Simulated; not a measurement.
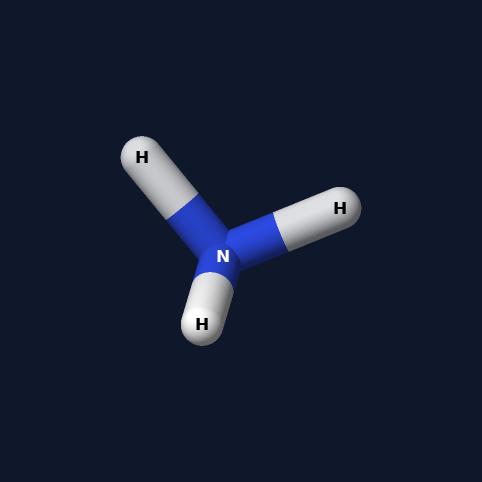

The picture shows a molecular structure as a stick model.

Computed geometry: PBE0-D4/def2-TZVP optimisation. No frequency run is at hand to confirm it as a minimum.

Q: Count the atoms of each element.

A: NH3, 4 atoms: 1 nitrogen and 3 hydrogen.

Q: Count the bonded pairs by element.

A: 3 N–H. Sticks follow a distance rule.

Q: How many sets of symmetry-equivalent atoms are there?

A: 2: 1 N, 3 H.

Q: Give the symmetry (Schoenflies symbol).

A: C3v.

The PBE0-D4/def2-TZVP relaxation behind this (4 atoms in its input) took 0.6 s of wall time on 4 threads of Intel Xeon Platinum 8488C. The host was shared, and the program was a development build.
